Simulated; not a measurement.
# I on Au(100): change of the work function, part 2 of 6

Aim: the work function of Au(100) at several coverages of I (hollow site), and the dipole that each adsorbate carries.

Plane-wave DFT, PBE-D3(BJ), built-in PAW (the session's first sound run).

So far, work function, upper face (eV): step 2 (the clean slab) 5.06.

## 3. Adsorbate added, k-mesh 4×4×1, coverage 0.111 ML

System of this step: Au36I (I/Au(100)). The cell holds 37 atoms: 36 Au and 1 I. Cell: a = 8.655 Å, b = 8.655 Å, c = 26.247 Å, α = 90.0°, β = 90.0°, γ = 90.0°. Vacuum lies along c.

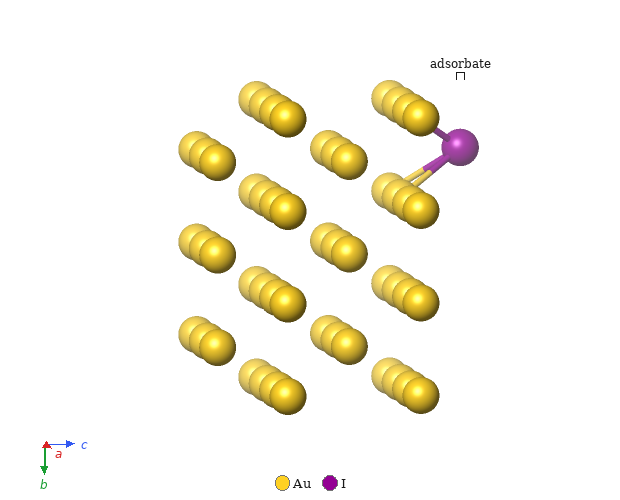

The cell of this step (gold yellow, iodine purple). Bonds to atoms that aren't drawn are left out. Some periodic images of atoms are drawn too.

The clean slab as it ended is repeated in the plane and the adsorbate is set on one face; the cell's size fixes the coverage, and the k-mesh shrinks with it to keep the sampling density about even. Adsorbate and upper layers relax, since the dipole depends on the height.

input.yaml

```yaml
crystal:
  lattice:
    - [8.6549870016, 0.0, 0.0]
    - [0.0, 8.6549870016, 0.0]
    - [0.0, 0.0, 26.2469571888]
  atoms:
    - { symbol: Au, position: [0.1666666667, 0.1666666667, 0.3428968903] }
    - { symbol: Au, position: [0.0, 0.0, 0.4206201854] }
    - { symbol: Au, position: [0.1666666667, 0.1666666667, 0.5000210807] }
    - { symbol: Au, position: [0.0, 0.0, 0.579244937] }
    - { symbol: Au, position: [0.1666666667, 0.5, 0.3428968903] }
    - { symbol: Au, position: [0.0, 0.3333333333, 0.4206201854] }
    - { symbol: Au, position: [0.1666666667, 0.5, 0.5000210807] }
    - { symbol: Au, position: [0.0, 0.3333333333, 0.579244937] }
    - { symbol: Au, position: [0.1666666667, 0.8333333333, 0.3428968903] }
    - { symbol: Au, position: [0.0, 0.6666666667, 0.4206201854] }
    - { symbol: Au, position: [0.1666666667, 0.8333333333, 0.5000210807] }
    - { symbol: Au, position: [0.0, 0.6666666667, 0.579244937] }
    - { symbol: Au, position: [0.5, 0.1666666667, 0.3428968903] }
    - { symbol: Au, position: [0.3333333333, 0.0, 0.4206201854] }
    - { symbol: Au, position: [0.5, 0.1666666667, 0.5000210807] }
    - { symbol: Au, position: [0.3333333333, 0.0, 0.579244937] }
    - { symbol: Au, position: [0.5, 0.5, 0.3428968903] }
    - { symbol: Au, position: [0.3333333333, 0.3333333333, 0.4206201854] }
    - { symbol: Au, position: [0.5, 0.5, 0.5000210807] }
    - { symbol: Au, position: [0.3333333333, 0.3333333333, 0.579244937] }
    - { symbol: Au, position: [0.5, 0.8333333333, 0.3428968903] }
    - { symbol: Au, position: [0.3333333333, 0.6666666667, 0.4206201854] }
    - { symbol: Au, position: [0.5, 0.8333333333, 0.5000210807] }
    - { symbol: Au, position: [0.3333333333, 0.6666666667, 0.579244937] }
    - { symbol: Au, position: [0.8333333333, 0.1666666667, 0.3428968903] }
    - { symbol: Au, position: [0.6666666667, 0.0, 0.4206201854] }
    - { symbol: Au, position: [0.8333333333, 0.1666666667, 0.5000210807] }
    - { symbol: Au, position: [0.6666666667, 0.0, 0.579244937] }
    - { symbol: Au, position: [0.8333333333, 0.5, 0.3428968903] }
    - { symbol: Au, position: [0.6666666667, 0.3333333333, 0.4206201854] }
    - { symbol: Au, position: [0.8333333333, 0.5, 0.5000210807] }
    - { symbol: Au, position: [0.6666666667, 0.3333333333, 0.579244937] }
    - { symbol: Au, position: [0.8333333333, 0.8333333333, 0.3428968903] }
    - { symbol: Au, position: [0.6666666667, 0.6666666667, 0.4206201854] }
    - { symbol: Au, position: [0.8333333333, 0.8333333333, 0.5000210807] }
    - { symbol: Au, position: [0.6666666667, 0.6666666667, 0.579244937] }
    - { symbol: I, position: [0.1666666667, 0.1666666667, 0.6571031097] }
kpoints:
  mp_grid: { grid: [4, 4, 1] }
hamiltonian:
  xc: pbe
  dispersion: d3bj
scf:
  occupations: { method: fermi_dirac, width: 0.1 }
  convergence: { dr2_threshold: 1.0e-08 }
efield:
  axis: 3
  dipole_correction: true
  ramp_position: 0.97
  ramp_width: 0.06
relax:
  f_tol: 0.02
  max_steps: 60
  constraints:
    - { sites: [0, 1, 4, 5, 8, 9, 12, 13, 16, 17, 20, 21, 24, 25, 28, 29, 32, 33] }
output:
  bader: true
  write_potential: true
  write_density: true
  volumetric_format: npy
```

The run is started by

```console
$ dft run input.yaml --threads 8 --pin off --max-ram 12288MiB --backend cpu --events-out ev --progress --plain --runs-dir out
```

Numbers of over 12 decimals in the logs are rounded to 6 here.

Output:

```text
[...]
Crystal: 37 atoms, lattice volume = 1966.128 Å³
Basis set: ecut = 420 eV, 38543 PW (Γ), exchange–correlation on 120×120×360 points (8 copies of the dense FFT grid, shifted against one another)
Bands: 421, of which v1, the nominal top of the filled ones, is band 351 counted from 1 (350 counted from 0)
Symmetry: 8 space group operations
[...]
k-points: 6 of 16
[...]
SCF iter   1: F=—  HF=-480899.026548 eV  |F-HF|=—  |Δ(HF+E_count)|=         —  Δρ=2.56e-3  dr2=1.67e0  ethr=1.77e-3  p=0.014 e·Å  D=1.33e-3 V/Å  ΔV_dip=-0.03 eV  dr2_dipole=1.97e-1  V_vac-E_F(+/−)=4.64/4.68 eV  ⟨swp⟩=7.0  Hψ=10245  notcnv=0  defer=194
[...]
SCF iter   9: F=-480898.998670 eV  HF=-480898.998670 eV  |F-HF|=4.74e-8  |Δ(HF+E_count)|=   3.39e-8  Δρ=4.61e-7  dr2=4.82e-9  ethr=1.43e-12  p=0.095 e·Å  D=8.76e-3 V/Å  ΔV_dip=-0.23 eV  dr2_dipole=3.81e-11  V_vac-E_F(+/−)=4.83/5.06 eV  ⟨swp⟩=8.2  Hψ=17642  notcnv=0
SCF 1 converged in 9 iterations: F = -480898.998670 eV  dr2 = 4.82e-9
[...]
relax step   1: F+E_penalty+E_count = -480898.99866968 eV  Δ(F+E_penalty+E_count) = +0.000e0 eV  max|allowed force component| = 5.886e-1 eV/Å  Δτ_max = 0.0000 Å  (9 SCF iters, accepted)
[...]
SCF iter   9: F=-480899.061766 eV  HF=-480899.061766 eV  |F-HF|=1.40e-8  |Δ(HF+E_count)|=   3.08e-8  Δρ=2.09e-7  dr2=6.41e-10  ethr=1.43e-12  p=0.045 e·Å  D=4.11e-3 V/Å  ΔV_dip=-0.11 eV  dr2_dipole=1.38e-11  V_vac-E_F(+/−)=4.95/5.06 eV  ⟨swp⟩=9.5  Hψ=16029  notcnv=0
SCF 2 converged in 9 iterations: F = -480899.061766 eV  dr2 = 6.41e-10
relax step   2: F+E_penalty+E_count = -480899.06176609 eV  Δ(F+E_penalty+E_count) = -6.310e-2 eV  max|allowed force component| = 3.225e-1 eV/Å  Δτ_max = 0.1284 Å  (9 SCF iters, accepted)
SCF iter   1: F=—  HF=-480899.117264 eV  |F-HF|=—  |Δ(HF+E_count)|=         —  Δρ=8.63e-4  dr2=2.06e-2  ethr=3.49e-5  p=0.045 e·Å  D=4.11e-3 V/Å  ΔV_dip=-0.11 eV  dr2_dipole=3.36e-3  V_vac-E_F(+/−)=4.95/5.06 eV  ⟨swp⟩=5.0  Hψ=5825  notcnv=0  defer=259
[...]
SCF iter   8: F=-480899.113016 eV  HF=-480899.113016 eV  |F-HF|=9.02e-9  |Δ(HF+E_count)|=   7.24e-8  Δρ=2.63e-7  dr2=1.72e-9  ethr=1.43e-12  p=0.059 e·Å  D=5.48e-3 V/Å  ΔV_dip=-0.14 eV  dr2_dipole=5.99e-11  V_vac-E_F(+/−)=4.92/5.06 eV  ⟨swp⟩=9.5  Hψ=16184  notcnv=0
SCF 3 converged in 8 iterations: F = -480899.113016 eV  dr2 = 1.72e-9
relax step   3: F+E_penalty+E_count = -480899.11301625 eV  Δ(F+E_penalty+E_count) = -5.125e-2 eV  max|allowed force component| = 4.593e-2 eV/Å  Δτ_max = 0.0431 Å  (8 SCF iters, accepted)
SCF iter   1: F=—  HF=-480899.114735 eV  |F-HF|=—  |Δ(HF+E_count)|=         —  Δρ=1.13e-4  dr2=1.21e-3  ethr=3.87e-7  p=0.059 e·Å  D=5.48e-3 V/Å  ΔV_dip=-0.14 eV  dr2_dipole=3.24e-4  V_vac-E_F(+/−)=4.92/5.06 eV  ⟨swp⟩=4.3  Hψ=5997  notcnv=0  defer=247
[...]
SCF iter   6: F=-480899.113345 eV  HF=-480899.113345 eV  |F-HF|=1.80e-8  |Δ(HF+E_count)|=   5.69e-8  Δρ=5.00e-7  dr2=6.98e-9  ethr=1.43e-12  p=0.064 e·Å  D=5.90e-3 V/Å  ΔV_dip=-0.15 eV  dr2_dipole=2.95e-10  V_vac-E_F(+/−)=4.91/5.06 eV  ⟨swp⟩=10.3  Hψ=17270  notcnv=0
SCF 4 converged in 6 iterations: F = -480899.113345 eV  dr2 = 6.98e-9
relax step   4: F+E_penalty+E_count = -480899.11334472 eV  Δ(F+E_penalty+E_count) = -3.285e-4 eV  max|allowed force component| = 4.120e-3 eV/Å  Δτ_max = 0.0107 Å  (6 SCF iters, accepted)
NSCF: frozen V_eff on 6 k-points
the search or the solves at the SCF's close seem to have found levels that the self-consistency loop had missed (the run counts 4). By its estimate they hold under 1e-12 electrons; where the run keeps them, the occupations were computed again with them
[...]
SCF converged after 6 iterations
Free energy (F): -480899.113345 eV
[...]
Internal energy: -480898.753175 eV  (E = F + TS)
E sigma→0 (E₀):  -480898.933260 eV
Entropy (-TS):   -0.360170 eV (-9.734 meV/atom)
Fermi energy:    3.204098 eV
Dipole field:    D = 0.005892 V/Å  (p = 0.064015 e·Å, saw-weighted, corrected)
Work function:   Φ+ = 4.9073 eV   Φ− = 5.0619 eV
[...]
--- Forces (eV/Å), atoms counted from 1 ---
  atom   1  Au     0.00000000     0.00000000    -0.15313292
  atom   2  Au     0.00846206     0.00846206     0.14864245
  atom   3  Au    -0.00000000     0.00000000    -0.00185657
  atom   4  Au     0.00004957     0.00004957    -0.00081956
  atom   5  Au     0.00000000     0.00249876    -0.17038360
  atom   6  Au     0.00846206    -0.00846206     0.14864245
  atom   7  Au     0.00000000    -0.00092984    -0.00141454
  atom   8  Au     0.00004957    -0.00004957    -0.00081956
  atom   9  Au     0.00000000    -0.00249876    -0.17038360
  atom  10  Au     0.03152076     0.00000000     0.15765843
  atom  11  Au     0.00000000     0.00092984    -0.00141454
  atom  12  Au     0.00032452     0.00000000     0.00158161
  atom  13  Au     0.00249876     0.00000000    -0.17038360
  atom  14  Au    -0.00846206     0.00846206     0.14864245
  atom  15  Au    -0.00092984     0.00000000    -0.00141454
  atom  16  Au    -0.00004957     0.00004957    -0.00081956
  atom  17  Au    -0.00292163    -0.00292163    -0.17646034
  atom  18  Au    -0.00846206    -0.00846206     0.14864245
  atom  19  Au     0.00057246     0.00057246    -0.00176925
  atom  20  Au    -0.00004957    -0.00004957    -0.00081956
  atom  21  Au    -0.00292163     0.00292163    -0.17646034
  atom  22  Au    -0.03152076     0.00000000     0.15765843
  atom  23  Au     0.00057246    -0.00057246    -0.00176925
  atom  24  Au    -0.00032452     0.00000000     0.00158161
  atom  25  Au    -0.00249876     0.00000000    -0.17038360
  atom  26  Au     0.00000000     0.03152076     0.15765843
  atom  27  Au     0.00092984     0.00000000    -0.00141454
  atom  28  Au     0.00000000     0.00032452     0.00158161
  atom  29  Au     0.00292163    -0.00292163    -0.17646034
  atom  30  Au     0.00000000    -0.03152076     0.15765843
  atom  31  Au    -0.00057246     0.00057246    -0.00176925
  atom  32  Au     0.00000000    -0.00032452     0.00158161
  atom  33  Au     0.00292163     0.00292163    -0.17646034
  atom  34  Au    -0.00000000     0.00000000     0.32296770
  atom  35  Au    -0.00057246    -0.00057246    -0.00176925
  atom  36  Au    -0.00000000     0.00000000    -0.00021667
  atom  37  I      0.00000000     0.00000000     0.00411999
  max |Σ_I F_I| component: 2.23e-5 eV/Å
--- Band table (eV; the first three rows and the last of 6) ---
  k-point 0: bands = [... 347 lower, 1.8907, 2.6497, 2.6898, 2.8245, 2.8245, 3.0100, 3.0802, 3.3172, ... 66 higher]
  k-point 1: bands = [... 347 lower, 2.3822, 2.6739, 2.7249, 2.7854, 2.9622, 3.1471, 3.3520, 3.8946, ... 66 higher]
  k-point 2: bands = [... 347 lower, 3.0421, 3.0652, 3.3615, 3.3666, 3.3690, 3.4917, 3.5726, 3.6940, ... 66 higher]
  k-point 5: bands = [... 347 lower, 3.5660, 3.5748, 3.5749, 3.5915, 3.5915, 3.6629, 4.3382, 4.3694, ... 66 higher]
--- Relaxed structure (4 steps of the walk, 4 accepted, 0 SCFs on fresh bases) ---
  F+E_penalty+E_count = -480899.11334472 eV   max|allowed force component| = 4.120e-3 eV/Å
  atoms:
    - { symbol: Au, position: [0.166667, 0.166667, 0.342897] }
    - { symbol: Au, position: [1.6666659794015238e-11, 1.6666659794015238e-11, 0.420620] }
    - { symbol: Au, position: [0.166667, 0.166667, 0.500636] }
    - { symbol: Au, position: [-0.00686649, -0.00686649, 0.580019] }
    - { symbol: Au, position: [0.166667, 0.500000, 0.342897] }
    - { symbol: Au, position: [1.6666659794015238e-11, 0.333333, 0.420620] }
    - { symbol: Au, position: [0.166667, 0.498606, 0.499990] }
    - { symbol: Au, position: [-0.00686649, 0.340200, 0.580019] }
    - { symbol: Au, position: [0.166667, 0.833333, 0.342897] }
    - { symbol: Au, position: [1.6666659794015238e-11, 0.666667, 0.420620] }
    - { symbol: Au, position: [0.166667, 0.834727, 0.499990] }
    - { symbol: Au, position: [0.000228918, 0.666667, 0.579040] }
    - { symbol: Au, position: [0.500000, 0.166667, 0.342897] }
    - { symbol: Au, position: [0.333333, 1.6666659794015238e-11, 0.420620] }
    - { symbol: Au, position: [0.498606, 0.166667, 0.499990] }
    - { symbol: Au, position: [0.340200, -0.00686649, 0.580019] }
    - { symbol: Au, position: [0.500000, 0.500000, 0.342897] }
    - { symbol: Au, position: [0.333333, 0.333333, 0.420620] }
    - { symbol: Au, position: [0.499291, 0.499291, 0.500109] }
    - { symbol: Au, position: [0.340200, 0.340200, 0.580019] }
    - { symbol: Au, position: [0.500000, 0.833333, 0.342897] }
    - { symbol: Au, position: [0.333333, 0.666667, 0.420620] }
    - { symbol: Au, position: [0.499291, 0.834043, 0.500109] }
    - { symbol: Au, position: [0.333104, 0.666667, 0.579040] }
    - { symbol: Au, position: [0.833333, 0.166667, 0.342897] }
    - { symbol: Au, position: [0.666667, 1.6666659794015238e-11, 0.420620] }
    - { symbol: Au, position: [0.834727, 0.166667, 0.499990] }
    - { symbol: Au, position: [0.666667, 0.000228918, 0.579040] }
    - { symbol: Au, position: [0.833333, 0.500000, 0.342897] }
    - { symbol: Au, position: [0.666667, 0.333333, 0.420620] }
    - { symbol: Au, position: [0.834043, 0.499291, 0.500109] }
    - { symbol: Au, position: [0.666667, 0.333104, 0.579040] }
    - { symbol: Au, position: [0.833333, 0.833333, 0.342897] }
    - { symbol: Au, position: [0.666667, 0.666667, 0.420620] }
    - { symbol: Au, position: [0.834043, 0.834043, 0.500109] }
    - { symbol: Au, position: [0.666667, 0.666667, 0.579472] }
    - { symbol: I, position: [0.166667, 0.166667, 0.658426] }
--- Bader charges: 37 sites ---
  site symbol  charge [e]  shift [e]
     0     Au     -0.0398     0.0000
     1     Au      0.0417     0.0000
     2     Au      0.0166     0.0000
     3     Au     -0.0087     0.0000
     4     Au     -0.0403     0.0000
     5     Au      0.0417     0.0000
     6     Au      0.0311     0.0000
     7     Au     -0.0087     0.0000
     8     Au     -0.0403     0.0000
     9     Au      0.0360     0.0000
    10     Au      0.0311     0.0000
    11     Au     -0.0386     0.0000
    12     Au     -0.0403     0.0000
    13     Au      0.0417     0.0000
    14     Au      0.0311     0.0000
    15     Au     -0.0087     0.0000
    16     Au     -0.0368     0.0000
    17     Au      0.0417     0.0000
    18     Au      0.0363     0.0000
    19     Au     -0.0087     0.0000
    20     Au     -0.0368     0.0000
    21     Au      0.0360     0.0000
    22     Au      0.0363     0.0000
    23     Au     -0.0386     0.0000
    24     Au     -0.0403     0.0000
    25     Au      0.0360     0.0000
    26     Au      0.0311     0.0000
    27     Au     -0.0386     0.0000
    28     Au     -0.0368     0.0000
    29     Au      0.0360     0.0000
    30     Au      0.0363     0.0000
    31     Au     -0.0386     0.0000
    32     Au     -0.0368     0.0000
    33     Au      0.0427     0.0000
    34     Au      0.0363     0.0000
    35     Au     -0.0400     0.0000
    36      I     -0.0626     0.0000
  estimated error of the sums over rays = 4.1e-4 e
```

The job ended after 3 min (8 threads of Intel Xeon 6975P-C (Granite Rapids), shared host; peak memory 8.7 GiB).

Step by step:

```csv
step,energy less that of the first step (eV),largest force component (eV/Å)
1,0.0000,0.5886
2,-0.0631,0.3225
3,-0.1143,0.0459
4,-0.1147,0.0041
```

Forces are held to the 8 operations that the run works with; a distortion that breaks them can't arise in this run.

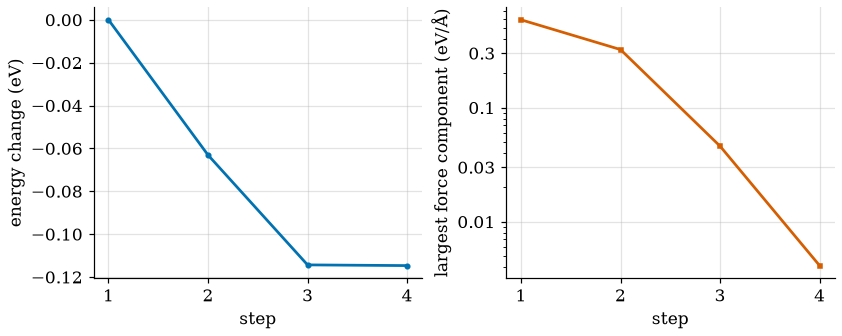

Energy and largest force along the relaxation.

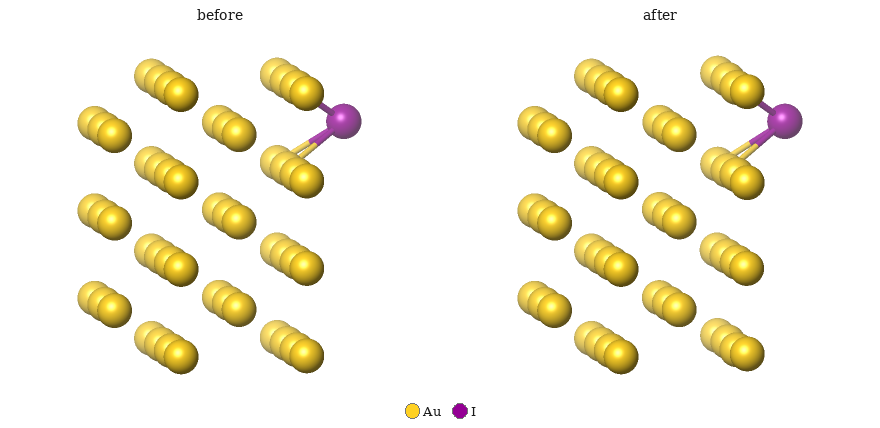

The structure before and after the relaxation, drawn at the same scale. Bonds to atoms that aren't drawn are left out.

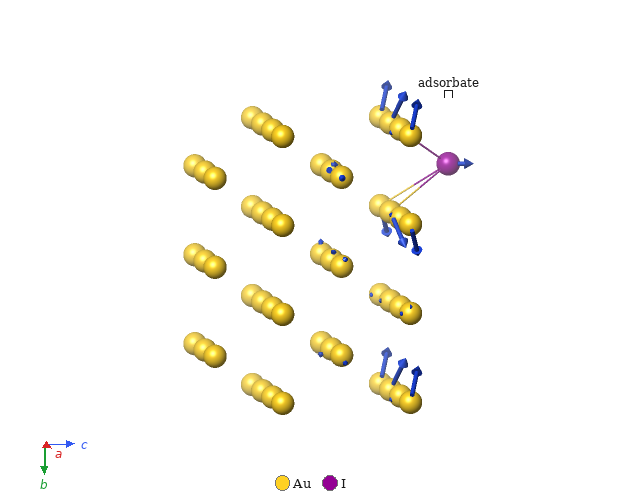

Displacements in the relaxation, exaggerated; the longest in the cell stands for 0.09 Å. Bonds to atoms that aren't drawn are left out. Some periodic images of atoms are drawn too.

The atoms that moved most (Å):

```csv
atom,dx,dy,dz,length
Au4,-0.059,-0.059,0.020,0.086
Au8,-0.059,0.059,0.020,0.086
Au16,0.059,-0.059,0.020,0.086
Au20,0.059,0.059,0.020,0.086
I37,0.000,0.000,0.035,0.035
Au3,0.000,0.000,0.016,0.016
Au7,0.000,-0.012,-0.001,0.012
Au15,-0.012,0.000,-0.001,0.012
```

Final coordinates:

```xyz
37
Lattice="8.6550 0.0000 0.0000 0.0000 8.6550 0.0000 0.0000 0.0000 26.2470" Properties=species:S:1:pos:R:3
Au    1.4425    1.4425    9.0000
Au    0.0000    0.0000   11.0400
Au    1.4425    1.4425   13.1402
Au   -0.0594   -0.0594   15.2237
Au    1.4425    4.3275    9.0000
Au    0.0000    2.8850   11.0400
Au    1.4425    4.3154   13.1232
Au   -0.0594    2.9444   15.2237
Au    1.4425    7.2125    9.0000
Au    0.0000    5.7700   11.0400
Au    1.4425    7.2246   13.1232
Au    0.0020    5.7700   15.1980
Au    4.3275    1.4425    9.0000
Au    2.8850    0.0000   11.0400
Au    4.3154    1.4425   13.1232
Au    2.9444   -0.0594   15.2237
Au    4.3275    4.3275    9.0000
Au    2.8850    2.8850   11.0400
Au    4.3214    4.3214   13.1264
Au    2.9444    2.9444   15.2237
Au    4.3275    7.2125    9.0000
Au    2.8850    5.7700   11.0400
Au    4.3214    7.2186   13.1264
Au    2.8830    5.7700   15.1980
Au    7.2125    1.4425    9.0000
Au    5.7700    0.0000   11.0400
Au    7.2246    1.4425   13.1232
Au    5.7700    0.0020   15.1980
Au    7.2125    4.3275    9.0000
Au    5.7700    2.8850   11.0400
Au    7.2186    4.3214   13.1264
Au    5.7700    2.8830   15.1980
Au    7.2125    7.2125    9.0000
Au    5.7700    5.7700   11.0400
Au    7.2186    7.2186   13.1264
Au    5.7700    5.7700   15.2094
I     1.4425    1.4425   17.2817
```

Numbers from this step:

```yaml
energy_at_zero_smearing: -480898.9333 eV
work_function_upper_face: 4.907 eV
work_function_lower_face: 5.062 eV
dipole_along_the_normal: 0.06401 e·Å
step_between_the_vacuum_levels: -0.1546 eV
```

Running mean over 2.04 Å of the planar mean; the ramp of the sawtooth is left out. Electron's electrostatic potential energy less the Fermi level against z:

```csv
z (Å),electron's electrostatic potential energy less the Fermi level (eV)
4,5.06
5,5.06
6,5.02
7,4.42
8,-1.98
9,-7.96
10,-8.54
11,-8.64
12,-8.29
13,-8.55
14,-8.17
15,-8.15
16,-4.38
17,2.71
18,4.07
19,4.69
20,4.90
21,4.91
22,4.91
23,4.91
```

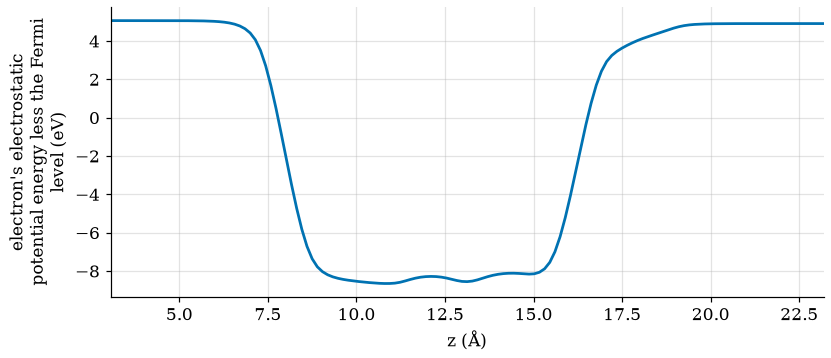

Electron's electrostatic potential energy less the Fermi level, plotted against z.

The relaxation took 4 steps and lowered the energy by 0.11 eV; the largest force on the free atoms ends at 0.0041 eV/Å.

The covered face has 4.91 eV, -0.15 eV against the clean one; the bare back face has moved by +0.02 eV, a measure of how thin the slab is.

[end of part 2 of 6]

[Logs are printed without paths, hosts, clocks, repeated set-up lines and the standing remarks that a program may print on its own settings, such as how far it seeks lower states.]

[Hosts, paths, dates, database ids (printed as entryN), source tags and the programs' standing remarks are cut or masked in the printed files.]

[Maps of the electrostatic potential energy from the program leave out the sawtooth potential of an applied field or a dipole correction, so their vacuum need not be flat; planar profiles and work functions include it.]
